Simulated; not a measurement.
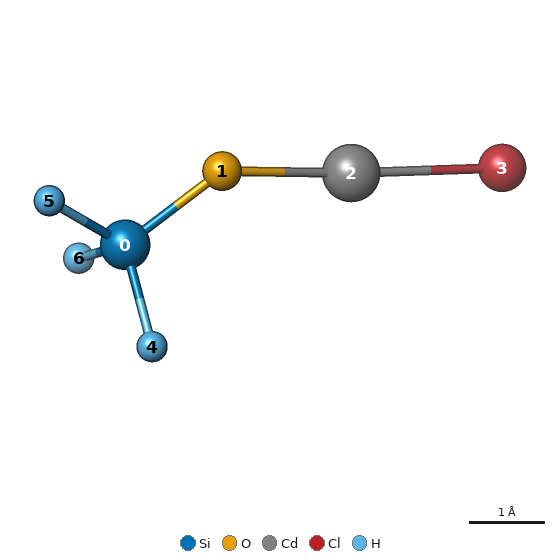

Starting geometry of the run. Atoms are numbered from 0, in the order of the input.

The calculation was set up as follows.

```yaml
crystal:
  periodic: [false, false, false]
  atoms:
    - {symbol: Si, position_ang: [0.270282, 1.216373, 0.192513]}
    - {symbol: O, position_ang: [-0.400919, -0.188918, 0.662737]}
    - {symbol: Cd, position_ang: [-0.550344, -1.980268, -0.099756]}
    - {symbol: Cl, position_ang: [-0.779935, -4.080734, -0.888498]}
    - {symbol: H, position_ang: [-0.307200, 1.703489, -1.095595]}
    - {symbol: H, position_ang: [0.024218, 2.243177, 1.239550]}
    - {symbol: H, position_ang: [1.743889, 1.086881, -0.010941]}
basis:
  gaussian: {orbitals: def2-SVP}
hamiltonian: {xc: {name: r2SCAN}}
md: {timestep: 2 fs, n_steps: 20, ensemble: nvt_nose_hoover, temperature: 700, initial_velocities: maxwell_boltzmann, seed: 2}
```

It was started with:

```sh
dft run in.yaml --threads 4 --pin off --events-out ev --progress --plain --max-ram 10444MiB
```

Output (its end):

```
mean field -27053.14513066 eV, -994.1847462714 hartree, gradient 2.0e-5 eV, S^2 0.000000; 1 other end points of the search recorded, 0 dependent functions left out
the calculation of the forces begins
reference -27053.14514442 eV, -994.1847467772 hartree; 31, 31 occupied and 65, 65 virtual orbitals, 1016 factors
md step    20: t =    40.00 fs  T =   237.2 K  F+E_penalty+E_count = -27053.14513066 eV  E_kin = 0.153284 eV  conserved = -27053.00916899 eV  (29 SCF iters)
Total energy: -27053.14514442 eV, -994.1847467772 hartree
Atom 0 at     0.281981     1.079940     0.051379 Å, force     0.104760     2.304680     1.929235 eV/Å
Atom 1 at    -0.458236    -0.189898     0.847132 Å, force     0.386766     0.119571    -0.653437 eV/Å
Atom 2 at    -0.561217    -1.964390    -0.049848 Å, force    -0.045668     0.148588     0.211056 eV/Å
Atom 3 at    -0.732834    -4.019056    -0.999076 Å, force    -0.000501    -0.001446    -0.000249 eV/Å
Atom 4 at    -0.135383     1.295749    -1.324740 Å, force    -0.416552    -0.178445    -0.831352 eV/Å
Atom 5 at    -0.067348     2.558075     0.795334 Å, force     0.369318    -2.081656    -0.817255 eV/Å
Atom 6 at     1.803516     1.056750    -0.008986 Å, force    -0.398122    -0.311291     0.162001 eV/Å
Dipole moment:    -0.003799    -0.117833    -0.045748 e Å
```

The calculation finished and met its thresholds.

Cost: a run of the calculation behind this (7 atoms in its input) took 48 s of wall time on 4 threads of Arm Neoverse V1. The host was shared, and the program was a development build.
